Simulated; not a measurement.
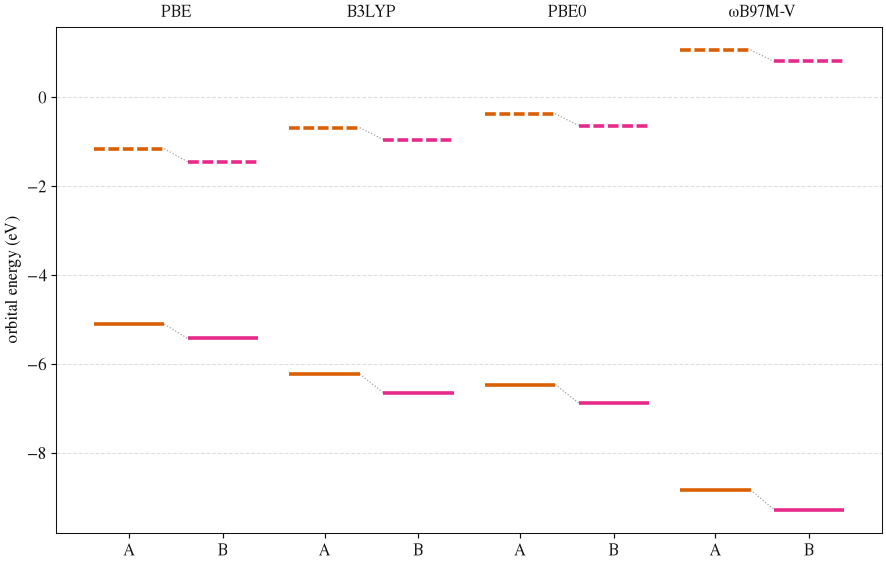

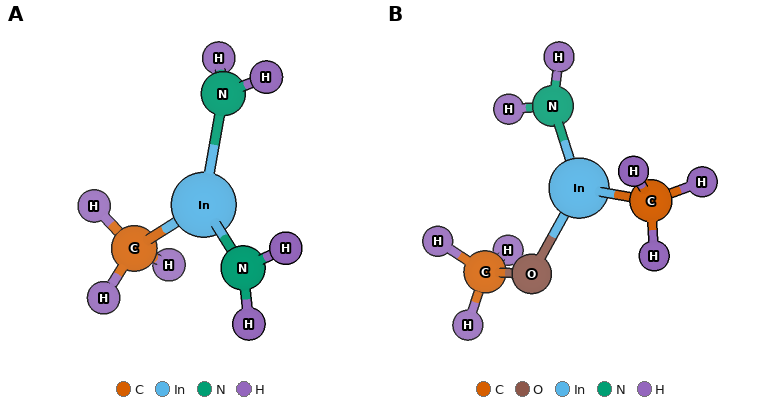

One change: A, CH₇InN₂ (SMILES [CH3][In]([NH2])[NH2]), becomes B, C₂H₈InNO (SMILES C[O][In]([CH3])[NH2]). NH₂ on In is replaced by CH₃O (bound through O). HOMO (solid) and LUMO (dashed) computed in def2-TZVPP at PBE0-D4/def2-TZVP geometries, both minima by their frequencies, gas phase. Empty levels above zero depend strongly on the basis.

**What does the change do to HOMO and LUMO?**

PBE: the HOMO falls by 0.32 eV, the LUMO falls by 0.30 eV, and the separation goes from 3.95 to 3.97 eV. B3LYP: the HOMO falls by 0.42 eV, the LUMO falls by 0.27 eV, and the separation goes from 5.54 to 5.69 eV. PBE0: the HOMO falls by 0.42 eV, the LUMO falls by 0.27 eV, and the separation goes from 6.09 to 6.24 eV. ωB97M-V: the HOMO falls by 0.44 eV, the LUMO falls by 0.26 eV, and the separation goes from 9.90 to 10.08 eV.

**Do the functionals agree on the effect?**

They agree on the direction for both levels; the HOMO shift lies between −0.44 and −0.32 eV and the LUMO shift between −0.30 and −0.26 eV, while the separations themselves differ by up to 6.1 eV between functionals.

Known limits of this run: core potentials past krypton; spin-orbit coupling is left out, and with In it can shift these values; one conformer of each flexible molecule.
